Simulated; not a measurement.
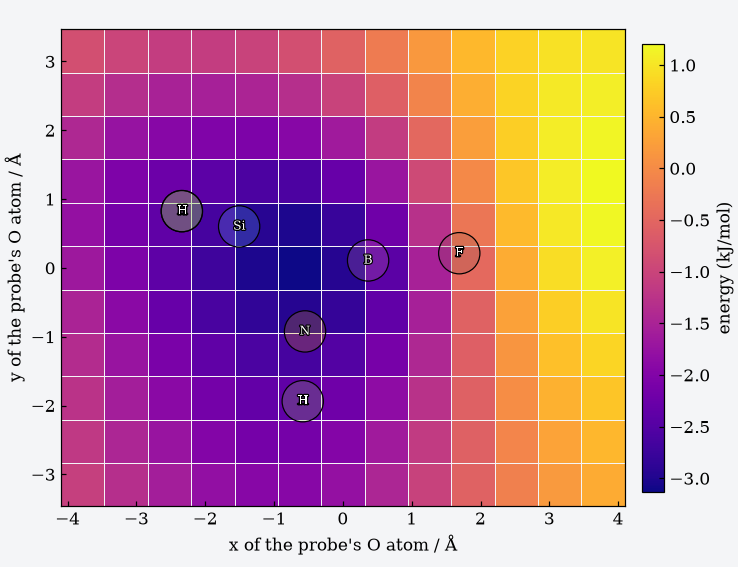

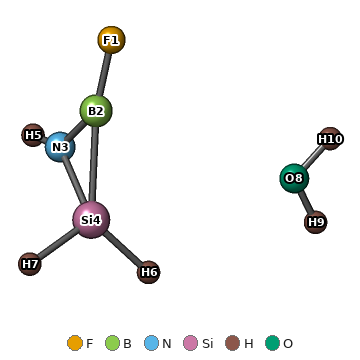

Energy landscape of BFH₃NSi (SMILES FB1N[SiH2]1) with the probe H2O. The probe is moved over a plane parallel to the molecule's main plane, 4.31 Å above it. First axis: x of the probe's O atom. Second axis: y of the probe's O atom. Nothing is relaxed (molecule and probe rigid, the probe upright with O nearest the plane). Grid: 13 × 11 points. Energies: kJ/mol, counted from molecule and probe far apart, each relaxed in its own basis (no counterpoise correction). These are results of RKS B3LYP-D4/def2-SVPD, not measurements.

In the figure: one coloured cell a grid point, labelled circles for the molecule's atoms, projected on the plane. The second picture is the structure at the lowest point.

Where are the wells?

Answer. The lowest grid point is at x of the probe's O atom = −0.63 Å, y of the probe's O atom = 0.00 Å, −3.13 kJ/mol from molecule and probe far apart, each relaxed in its own basis (no counterpoise correction). It is the only kind of minimum in the scanned range. The highest grid point, x of the probe's O atom = 3.78 Å, y of the probe's O atom = 1.26 Å, lies 4.33 kJ/mol above the lowest. Fitted over the points near the minimum, the curvatures are about 0.0068 and 0.009 eV/Å² along the soft and the stiff direction.

The input of one point:

```yaml
crystal:
  periodic: [false, false, false]
  atoms:
    - { symbol: F, position_ang: [1.691245, 0.213068, -1.6e-05] }
    - { symbol: B, position_ang: [0.366298, 0.108061, 2.9e-05] }
    - { symbol: "N", position_ang: [-0.549993, -0.923235, -6.0e-06] }
    - { symbol: Si, position_ang: [-1.507549, 0.602106, -8.0e-06] }
    - { symbol: H, position_ang: [-0.583224, -1.937623, -0.000337] }
    - { symbol: H, position_ang: [-2.340168, 0.824376, 1.214773] }
    - { symbol: H, position_ang: [-2.339927, 0.824466, -1.214946] }
    - { symbol: O, position_ang: [-0.63, 0.0, 4.31] }
    - { symbol: H, position_ang: [-1.396786, 0.0, 4.894554] }
    - { symbol: H, position_ang: [0.136786, 0.0, 4.894554] }
basis:
  gaussian: { orbitals: def2-SVPD }
hamiltonian:
  xc: { name: B3LYP }
  dispersion: d4
output:
  forces: true
```

Time for the 143 points that were run: 9.4 min on 1 thread of Intel(R) Xeon(R) 6975P-C (Granite Rapids), on a shared host.
